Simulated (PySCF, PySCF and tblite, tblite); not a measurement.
# butyl methyl sulfide (C₅H₁₂S): thermal averages from dynamics

Aim: average properties of butyl methyl sulfide (C₅H₁₂S) (`CCCCSC`) over classical trajectories at several temperatures.

Computed with tblite 0.8.0 (tight binding) and PySCF 2.14.0 (DFT, with response routines of our own); each step states its level. Atoms count from 0 throughout.

## 1. The molecule as given

18 atoms, charge 0, multiplicity 1; geometry from: force field or distance geometry start.

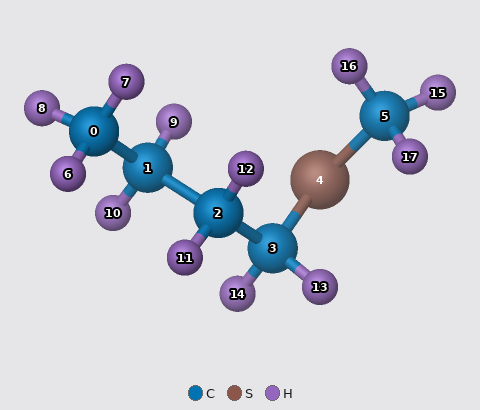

The starting geometry (carbon blue, sulfur brown, hydrogen purple), atoms numbered.

## 2. GFN2-xTB relaxation, lowest of a short conformer search

The job: settings as JSON, then the geometry in Å.

```
{"job": {"xc": "GFN2-xTB", "basis": "xTB", "kind": "relax"}, "charge": 0, "multiplicity": 1}
C     -2.304400     0.864000    -0.186800
C     -1.260900    -0.096000    -0.594100
C     -0.377000    -0.410200     0.715700
C      0.674200    -1.352200     0.312900
S      1.784000    -0.764700    -0.898800
C      2.695000     0.633300    -0.223400
H     -2.955900     0.530700     0.635000
H     -1.837700     1.858600     0.088400
H     -2.971000     0.945800    -1.076400
H     -0.638800     0.357800    -1.308000
H     -1.748000    -1.046900    -0.952200
H     -1.138300    -0.808300     1.465100
H     -0.036200     0.570200     1.150700
H      1.245300    -1.675600     1.273600
H      0.163400    -2.274700     0.017900
H      3.716300     0.760600    -0.649700
H      2.104200     1.551500    -0.340500
H      2.850600     0.381300     0.884000
```

Launch:

```bash
$ OMP_NUM_THREADS=1 python ens_run.py task.json out
```

This one command runs the whole study; its stages follow in the order run.

The log of the run:

```text
step      E/eV     max force
  0    -545.17503    3.890
  1    -545.75589    1.039
  2    -545.84467    0.603
  3    -545.89399    0.517
  4    -545.93298    0.566
  5    -545.96082    0.481
  6    -545.98059    0.346
  7    -545.99079    0.227
  8    -545.99791    0.206
  9    -546.00250    0.132
 10    -546.00541    0.158
 11    -546.00758    0.137
 12    -546.00972    0.134
 13    -546.01222    0.113
 14    -546.01495    0.119
 15    -546.01728    0.108
 16    -546.01888    0.095
 17    -546.01995    0.065
 18    -546.02076    0.060
 19    -546.02143    0.053
 20    -546.02197    0.059
 21    -546.02244    0.047
 22    -546.02289    0.057
 23    -546.02335    0.057
 24    -546.02389    0.057
 25    -546.02454    0.064
 26    -546.02525    0.060
 27    -546.02593    0.072
 28    -546.02652    0.088
 29    -546.02698    0.068
 30    -546.02735    0.039
 31    -546.02763    0.035
 32    -546.02786    0.050
 33    -546.02810    0.054
 34    -546.02833    0.037
 35    -546.02851    0.029
 36    -546.02864    0.027
 37    -546.02877    0.036
 38    -546.02894    0.037
 39    -546.02918    0.045
 40    -546.02942    0.038
 41    -546.02958    0.027
 42    -546.02971    0.030
 43    -546.02987    0.036
 44    -546.03005    0.036
 45    -546.03023    0.030
 46    -546.03036    0.030
 47    -546.03050    0.042
 48    -546.03066    0.044
 49    -546.03082    0.031
 50    -546.03094    0.025
 51    -546.03101    0.021
 52    -546.03109    0.022
 53    -546.03118    0.025
 54    -546.03126    0.017
 55    -546.03132    0.017
 56    -546.03138    0.019
 57    -546.03145    0.023
 58    -546.03155    0.025
 59    -546.03165    0.024
 60    -546.03175    0.025
 61    -546.03186    0.029
 62    -546.03202    0.037
 63    -546.03224    0.032
 64    -546.03247    0.033
 65    -546.03270    0.037
 66    -546.03290    0.044
 67    -546.03307    0.057
 68    -546.03333    0.036
 69    -546.03358    0.036
 70    -546.03370    0.030
 71    -546.03385    0.029
 72    -546.03395    0.020
 73    -546.03400    0.017
 74    -546.03402    0.013
 75    -546.03404    0.012
 76    -546.03406    0.011
 77    -546.03408    0.008
 78    -546.03408    0.007
 79    -546.03409    0.006
 80    -546.03410    0.007
 81    -546.03411    0.006
 82    -546.03412    0.006
 83    -546.03413    0.006
 84    -546.03413    0.008
 85    -546.03414    0.009
 86    -546.03416    0.011
 87    -546.03418    0.013
 88    -546.03421    0.016
 89    -546.03425    0.017
 90    -546.03430    0.014
 91    -546.03437    0.014
 92    -546.03442    0.012
 93    -546.03445    0.011
 94    -546.03447    0.010
 95    -546.03449    0.011
 96    -546.03452    0.011
 97    -546.03455    0.012
 98    -546.03457    0.013
 99    -546.03460    0.012
100    -546.03462    0.013
101    -546.03465    0.014
102    -546.03469    0.014
103    -546.03474    0.014
104    -546.03480    0.019
105    -546.03488    0.026
106    -546.03497    0.024
107    -546.03502    0.016
108    -546.03505    0.011
109    -546.03508    0.010
110    -546.03511    0.010
111    -546.03514    0.014
112    -546.03517    0.013
113    -546.03519    0.011
114    -546.03521    0.011
115    -546.03523    0.008
116    -546.03524    0.012
117    -546.03525    0.006
118    -546.03526    0.005
119    -546.03526    0.005
120    -546.03527    0.005
121    -546.03528    0.005
122    -546.03528    0.003
```

Relaxing gained 0.860 eV and moved the atoms by 0.23 Å on average (rms).

## 3. Shieldings, minimum: PBE0/pcSseg-1 in chloroform

The job: settings as JSON, then the geometry in Å.

```
{"job": {"kind": "nmr", "xc": "PBE0", "basis": "pcSseg-1", "pop": false, "solvent": "chloroform"}, "charge": 0, "multiplicity": 1}
C     -2.430139     0.897797    -0.248547
C     -1.338834    -0.121134    -0.548924
C     -0.410938    -0.326252     0.645286
C      0.708542    -1.310456     0.341494
S      1.842602    -0.747014    -0.972234
C      2.760656     0.533173    -0.070831
H     -3.028791     0.578227     0.602225
H     -1.995919     1.867817    -0.015243
H     -3.087726     1.015273    -1.106260
H     -0.748889     0.213861    -1.404492
H     -1.794414    -1.077310    -0.816255
H     -0.983769    -0.711812     1.493521
H      0.013116     0.634681     0.946433
H      1.315066    -1.510041     1.225986
H      0.301641    -2.250859    -0.029563
H      3.541099     0.883140    -0.737900
H      2.100586     1.356499     0.185770
H      3.201073     0.099679     0.822918
```

The log of the run:

```text
coarse grid: 14496 points
cycle   1  E = -595.4453903928  dE =  3.369e-01  |g| = 3.668e-01  |ddm| = 3.559e+00
cycle   2  E = -595.4450636349  dE =  3.268e-04  |g| = 3.836e-01  |ddm| = 6.930e-01
cycle   3  E = -595.4835003555  dE = -3.844e-02  |g| = 3.275e-02  |ddm| = 3.356e-01
cycle   4  E = -595.4837439631  dE = -2.436e-04  |g| = 1.383e-02  |ddm| = 5.625e-02
cycle   5  E = -595.4837870019  dE = -4.304e-05  |g| = 3.358e-03  |ddm| = 1.864e-02
cycle   6  E = -595.4837892885  dE = -2.287e-06  |g| = 9.810e-04  |ddm| = 3.252e-03
final grid: 132256 points
cycle   7  E = -595.5228708972  dE = -3.874e-05  |g| = 9.808e-03  |ddm| = 2.731e-02
cycle   8  E = -595.5228606802  dE =  1.022e-05  |g| = 1.168e-02  |ddm| = 1.724e-02
cycle   9  E = -595.5228952080  dE = -3.453e-05  |g| = 4.413e-04  |ddm| = 9.754e-03
cycle  10  E = -595.5228952516  dE = -4.359e-08  |g| = 1.790e-04  |ddm| = 5.896e-04
cycle  11  E = -595.5228952591  dE = -7.514e-09  |g| = 3.817e-05  |ddm| = 1.537e-04
cycle  12  E = -595.5228952594  dE = -3.555e-10  |g| = 1.067e-05  |ddm| = 4.653e-05
converged SCF energy = -595.5228952594

GIAO shielding tensors (ppm)
atom      isotropic    diamagn.    paramagn.     s11        s22        s33       span
  0 C      170.914     245.561     -74.648    159.867    164.341    188.533     28.666
  1 C      162.066     248.287     -86.221    147.309    167.033    171.856     24.547
  2 C      155.399     249.825     -94.426    137.353    155.287    173.559     36.206
  3 C      145.098     249.671    -104.574    130.706    145.744    158.843     28.137
  4 S      581.688    1057.170    -475.482    447.412    521.783    775.870    328.458
  5 C      168.600     251.019     -82.419    147.733    168.445    189.623     41.890
  6 H       30.722      28.894       1.827     26.342     28.762     37.060     10.718
  7 H       30.848      29.721       1.126     26.393     29.403     36.748     10.355
  8 H       30.439      27.746       2.693     25.691     27.638     37.987     12.296
  9 H       29.542      31.716      -2.173     23.368     30.917     34.342     10.975
 10 H       30.758      31.634      -0.875     25.582     30.421     36.272     10.690
 11 H       30.204      32.335      -2.131     24.899     29.469     36.244     11.345
 12 H       30.269      33.535      -3.265     25.304     31.717     33.787      8.483
 13 H       28.975      31.312      -2.337     22.747     28.691     35.486     12.739
 14 H       29.293      31.147      -1.854     23.562     28.323     35.994     12.432
 15 H       29.786      28.677       1.109     24.650     26.443     38.265     13.615
 16 H       29.186      31.534      -2.349     22.924     28.972     35.661     12.736
 17 H       29.841      29.566       0.276     24.879     27.065     37.581     12.702
```

Wall time 16 s (1 thread of Arm Neoverse V2, shared host); peak memory 0.97 GiB.

This run: HOMO -6.31 eV, LUMO 1.26 eV; dipole 2.12 D.

## 4. Langevin dynamics, 220 K

The job, as its differences from that of step 3:

```diff
@@ -1,2 +1,2 @@
-{"job": {"kind": "nmr", "xc": "PBE0", "basis": "pcSseg-1", "pop": false, "solvent": "chloroform"}, "charge": 0, "multiplicity": 1}
+{"job": {"dt": 1.5, "steps": 5000, "equilibration": 400, "friction": 0.005, "h_mass": 4.0, "temperature": 220, "xc": "GFN2-xTB", "basis": "xTB", "kind": "md"}, "charge": 0, "multiplicity": 1}
 C     -2.430139     0.897797    -0.248547
```

The log of the run:

```text
t/fs     T/K   E - E0/eV
     0.0    192.6    -0.0000
   337.5    215.2     0.5554
   675.0    229.3     0.5017
  1012.5    269.4     0.3969
  1350.0    274.9     0.4203
  1687.5    258.5     0.3804
  2025.0    226.1     0.5894
  2362.5    239.4     0.6256
  2700.0    249.1     0.4531
  3037.5    193.1     0.3141
  3375.0    204.8     0.4134
  3712.5    187.2     0.4167
  4050.0    187.1     0.4228
  4387.5    158.7     0.3710
  4725.0    219.7     0.4710
  5062.5    300.3     0.4215
  5400.0    221.7     0.4490
  5737.5    278.0     0.4744
  6075.0    239.4     0.2856
  6412.5    221.9     0.6030
  6750.0    289.8     0.5511
  7087.5    254.4     0.5493
  7425.0    253.9     0.5275
  7762.5    219.8     0.4264
  8100.0    188.1     0.3648
```

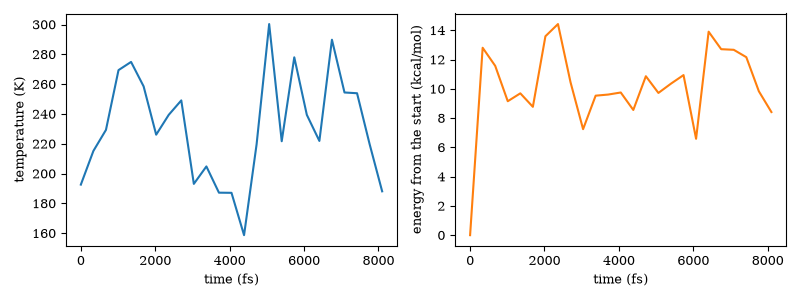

Temperature and potential energy of the stored frames.

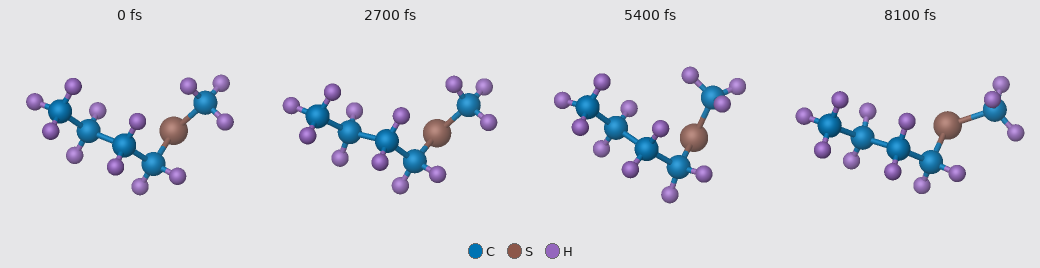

Frames of the run.

## 5. Shieldings, MD frame at 1224 fs, 220 K: PBE0/pcSseg-1 in chloroform

The job: settings as JSON, then the geometry in Å.

```
{"job": {"kind": "nmr", "xc": "PBE0", "basis": "pcSseg-1", "pop": false, "solvent": "chloroform"}, "charge": 0, "multiplicity": 1}
C     -1.398969     1.479643    -1.005689
C     -0.406541     0.371987    -1.103006
C      0.483326     0.366386     0.170844
C      1.776064    -0.469653    -0.155858
S      2.686748     0.213687    -1.602723
C      3.129209     1.922723    -1.055036
H     -1.939818     1.357524    -0.067558
H     -0.923587     2.425008    -1.069541
H     -2.195145     1.357038    -1.696625
H      0.249204     0.533542    -1.925713
H     -0.853833    -0.613925    -1.288627
H      0.065580    -0.242481     1.029171
H      0.815514     1.352567     0.510345
H      2.500885    -0.458048     0.664371
H      1.531845    -1.531137    -0.272294
H      3.300724     2.599595    -1.877568
H      2.344776     2.277747    -0.380117
H      4.037035     1.887655    -0.371025
```

The log of the run:

```text
coarse grid: 14496 points
cycle   1  E = -595.4207473155  dE =  2.793e-01  |g| = 3.668e-01  |ddm| = 3.554e+00
cycle   2  E = -595.4210127900  dE = -2.655e-04  |g| = 3.808e-01  |ddm| = 6.931e-01
cycle   3  E = -595.4587216136  dE = -3.771e-02  |g| = 3.462e-02  |ddm| = 3.390e-01
cycle   4  E = -595.4589940588  dE = -2.724e-04  |g| = 1.383e-02  |ddm| = 5.525e-02
cycle   5  E = -595.4590375110  dE = -4.345e-05  |g| = 3.525e-03  |ddm| = 1.809e-02
cycle   6  E = -595.4590401557  dE = -2.645e-06  |g| = 8.684e-04  |ddm| = 3.220e-03
final grid: 132256 points
cycle   7  E = -595.4983168034  dE = -3.354e-05  |g| = 9.261e-03  |ddm| = 2.636e-02
cycle   8  E = -595.4983071269  dE =  9.676e-06  |g| = 1.114e-02  |ddm| = 1.687e-02
cycle   9  E = -595.4983385151  dE = -3.139e-05  |g| = 4.526e-04  |ddm| = 9.476e-03
cycle  10  E = -595.4983385614  dE = -4.629e-08  |g| = 1.667e-04  |ddm| = 5.606e-04
cycle  11  E = -595.4983385679  dE = -6.495e-09  |g| = 3.524e-05  |ddm| = 1.422e-04
cycle  12  E = -595.4983385682  dE = -2.995e-10  |g| = 1.207e-05  |ddm| = 4.656e-05
converged SCF energy = -595.4983385682

GIAO shielding tensors (ppm)
atom      isotropic    diamagn.    paramagn.     s11        s22        s33       span
  0 C      176.535     247.093     -70.558    163.878    172.556    193.171     29.293
  1 C      165.685     247.944     -82.259    151.838    165.617    179.599     27.761
  2 C      153.767     248.770     -95.004    134.048    149.108    178.144     44.096
  3 C      144.685     248.256    -103.571    122.075    146.872    165.107     43.031
  4 S      564.010    1055.862    -491.852    393.088    540.984    757.959    364.870
  5 C      168.090     252.926     -84.836    148.887    164.856    190.528     41.641
  6 H       30.806      30.594       0.212     25.846     29.406     37.166     11.320
  7 H       31.469      30.355       1.114     26.474     30.426     37.506     11.032
  8 H       31.240      29.221       2.019     26.417     28.092     39.211     12.794
  9 H       29.475      32.089      -2.614     23.137     28.807     36.480     13.343
 10 H       30.556      31.778      -1.222     25.659     29.190     36.818     11.159
 11 H       28.944      31.669      -2.724     23.926     27.538     35.370     11.444
 12 H       29.826      33.249      -3.423     25.095     30.833     33.551      8.456
 13 H       28.591      30.896      -2.305     22.260     28.021     35.491     13.231
 14 H       29.145      30.298      -1.152     23.624     27.513     36.298     12.673
 15 H       29.810      28.848       0.962     24.893     26.474     38.063     13.170
 16 H       29.353      32.361      -3.008     23.000     30.583     34.476     11.476
 17 H       28.462      27.110       1.352     22.863     25.739     36.783     13.920
```

Wall time 16 s (1 thread of Arm Neoverse V2, shared host); peak memory 0.99 GiB.

In short: HOMO -6.22 eV, LUMO 1.16 eV; dipole 2.25 D.

## 6. Shieldings, MD frame at 2475 fs, 220 K: PBE0/pcSseg-1 in chloroform

The job: settings as JSON, then the geometry in Å.

```
{"job": {"kind": "nmr", "xc": "PBE0", "basis": "pcSseg-1", "pop": false, "solvent": "chloroform"}, "charge": 0, "multiplicity": 1}
C     -1.777210     0.471877    -2.426826
C     -0.285440     0.186947    -2.483172
C      0.540955     1.445711    -2.049493
C      1.976455     1.081679    -1.614094
S      2.807070    -0.222019    -2.615744
C      3.494162     0.779170    -3.946083
H     -2.322427    -0.359287    -2.778780
H     -2.114041     0.866594    -1.438056
H     -2.037754     1.343544    -2.987330
H      0.020075    -0.064785    -3.519240
H     -0.042580    -0.650533    -1.802252
H      0.055086     1.976507    -1.276315
H      0.481786     2.107470    -2.934177
H      2.565544     2.021892    -1.615260
H      2.014127     0.725979    -0.592820
H      4.165629     0.290699    -4.622890
H      2.704166     1.188019    -4.596211
H      4.095464     1.594523    -3.635917
```

The log of the run:

```text
coarse grid: 14496 points
cycle   1  E = -595.4245632067  dE =  3.020e-01  |g| = 3.688e-01  |ddm| = 3.573e+00
cycle   2  E = -595.4242097162  dE =  3.535e-04  |g| = 3.836e-01  |ddm| = 6.765e-01
cycle   3  E = -595.4625558534  dE = -3.835e-02  |g| = 3.217e-02  |ddm| = 3.280e-01
cycle   4  E = -595.4627923116  dE = -2.365e-04  |g| = 1.297e-02  |ddm| = 5.314e-02
cycle   5  E = -595.4628301168  dE = -3.781e-05  |g| = 3.078e-03  |ddm| = 1.682e-02
cycle   6  E = -595.4628320792  dE = -1.962e-06  |g| = 7.598e-04  |ddm| = 2.643e-03
final grid: 132256 points
cycle   7  E = -595.5027605794  dE = -3.663e-05  |g| = 9.452e-03  |ddm| = 2.829e-02
cycle   8  E = -595.5027510966  dE =  9.483e-06  |g| = 1.126e-02  |ddm| = 1.719e-02
cycle   9  E = -595.5027831507  dE = -3.205e-05  |g| = 4.405e-04  |ddm| = 9.603e-03
cycle  10  E = -595.5027831919  dE = -4.124e-08  |g| = 1.932e-04  |ddm| = 5.695e-04
cycle  11  E = -595.5027832010  dE = -9.064e-09  |g| = 3.519e-05  |ddm| = 1.717e-04
cycle  12  E = -595.5027832012  dE = -2.906e-10  |g| = 1.286e-05  |ddm| = 4.285e-05
converged SCF energy = -595.5027832012

GIAO shielding tensors (ppm)
atom      isotropic    diamagn.    paramagn.     s11        s22        s33       span
  0 C      173.804     245.205     -71.401    154.598    168.458    198.355     43.758
  1 C      155.339     249.152     -93.812    146.528    157.008    162.483     15.955
  2 C      154.683     249.387     -94.704    128.208    155.503    180.338     52.130
  3 C      143.412     247.378    -103.966    117.720    145.032    167.485     49.765
  4 S      593.867    1056.397    -462.531    455.549    520.880    805.170    349.620
  5 C      171.951     241.567     -69.616    146.210    170.886    198.757     52.546
  6 H       31.157      29.513       1.645     25.792     28.360     39.320     13.528
  7 H       30.254      31.183      -0.929     26.033     28.240     36.488     10.455
  8 H       31.292      28.896       2.396     27.278     29.462     37.137      9.859
  9 H       29.285      31.390      -2.105     23.669     30.889     33.298      9.630
 10 H       30.145      32.673      -2.527     24.496     32.006     33.934      9.438
 11 H       31.341      34.851      -3.511     26.035     31.019     36.968     10.933
 12 H       29.531      31.656      -2.125     25.886     29.028     33.681      7.795
 13 H       28.731      30.583      -1.852     23.150     28.285     34.758     11.608
 14 H       28.984      31.870      -2.887     22.527     28.395     36.029     13.502
 15 H       30.375      25.623       4.752     25.498     26.361     39.267     13.770
 16 H       29.273      27.840       1.433     22.959     28.176     36.683     13.724
 17 H       30.834      27.999       2.835     25.676     27.948     38.879     13.203
```

Run time: 16 s. Hardware: 1 thread of Arm Neoverse V2, shared host; peak memory 0.99 GiB.

This run: HOMO -6.36 eV, LUMO 1.15 eV; dipole 2.27 D.

## 7. Shieldings, MD frame at 3724.5 fs, 220 K: PBE0/pcSseg-1 in chloroform

The job: settings as JSON, then the geometry in Å.

```
{"job": {"kind": "nmr", "xc": "PBE0", "basis": "pcSseg-1", "pop": false, "solvent": "chloroform"}, "charge": 0, "multiplicity": 1}
C     -1.644214    -1.617645    -3.043870
C     -0.395620    -2.092081    -2.351989
C      0.898232    -1.421140    -2.888665
C      2.195577    -1.964946    -2.194314
S      2.842184    -3.384004    -3.053571
C      3.636281    -2.601295    -4.528466
H     -2.470761    -1.924269    -2.434164
H     -1.706907    -0.481903    -3.068653
H     -1.763387    -2.011377    -4.062449
H     -0.304179    -3.148658    -2.385423
H     -0.454737    -1.791073    -1.264245
H      0.853417    -0.315036    -2.814711
H      1.044888    -1.584113    -3.933618
H      2.975482    -1.236491    -2.061595
H      1.966207    -2.356645    -1.215925
H      4.060987    -1.623724    -4.289037
H      4.385398    -3.356862    -4.886483
H      2.876294    -2.419456    -5.368036
```

The log of the run:

```text
coarse grid: 14496 points
cycle   1  E = -595.4341678830  dE =  2.457e-01  |g| = 3.467e-01  |ddm| = 3.539e+00
cycle   2  E = -595.4343114351  dE = -1.436e-04  |g| = 3.620e-01  |ddm| = 6.743e-01
cycle   3  E = -595.4689670675  dE = -3.466e-02  |g| = 3.047e-02  |ddm| = 3.222e-01
cycle   4  E = -595.4691767090  dE = -2.096e-04  |g| = 1.303e-02  |ddm| = 5.177e-02
cycle   5  E = -595.4692158113  dE = -3.910e-05  |g| = 2.936e-03  |ddm| = 1.807e-02
cycle   6  E = -595.4692175319  dE = -1.721e-06  |g| = 7.803e-04  |ddm| = 2.865e-03
final grid: 132256 points
cycle   7  E = -595.5080900133  dE = -3.566e-05  |g| = 9.180e-03  |ddm| = 2.715e-02
cycle   8  E = -595.5080809726  dE =  9.041e-06  |g| = 1.097e-02  |ddm| = 1.657e-02
cycle   9  E = -595.5081115122  dE = -3.054e-05  |g| = 3.653e-04  |ddm| = 9.239e-03
cycle  10  E = -595.5081115404  dE = -2.819e-08  |g| = 1.782e-04  |ddm| = 4.916e-04
cycle  11  E = -595.5081115482  dE = -7.753e-09  |g| = 3.047e-05  |ddm| = 1.466e-04
cycle  12  E = -595.5081115484  dE = -2.400e-10  |g| = 6.411e-06  |ddm| = 3.716e-05
converged SCF energy = -595.5081115484

GIAO shielding tensors (ppm)
atom      isotropic    diamagn.    paramagn.     s11        s22        s33       span
  0 C      169.181     248.837     -79.655    156.860    164.553    186.130     29.270
  1 C      159.369     252.074     -92.705    138.889    164.464    174.755     35.866
  2 C      148.954     247.255     -98.301    129.504    142.927    174.432     44.927
  3 C      150.238     244.945     -94.707    141.222    145.193    164.299     23.077
  4 S      544.619    1055.978    -511.358    410.976    510.118    712.764    301.788
  5 C      157.924     248.718     -90.795    133.731    155.096    184.944     51.213
  6 H       30.527      30.744      -0.217     25.516     28.065     38.000     12.484
  7 H       29.687      30.863      -1.176     25.460     28.002     35.600     10.140
  8 H       30.286      27.721       2.565     25.979     28.350     36.530     10.551
  9 H       30.564      32.418      -1.854     25.646     31.884     34.161      8.515
 10 H       29.588      35.468      -5.880     24.208     29.649     34.907     10.699
 11 H       29.782      34.451      -4.669     24.933     29.193     35.221     10.288
 12 H       30.840      36.072      -5.232     25.450     32.540     34.530      9.080
 13 H       29.362      32.190      -2.828     23.125     29.172     35.789     12.664
 14 H       30.011      31.769      -1.758     24.544     29.458     36.030     11.486
 15 H       29.659      28.322       1.337     25.639     27.295     36.042     10.403
 16 H       28.399      23.572       4.826     23.147     25.493     36.556     13.408
 17 H       27.692      27.068       0.624     22.567     26.450     34.058     11.491
```

Run time: 16 s. Hardware: 1 thread of Arm Neoverse V2, shared host; peak memory 0.92 GiB.

This run: HOMO -6.29 eV, LUMO 1.22 eV; dipole 2.04 D.

(Part 1 of 4 ends here.)
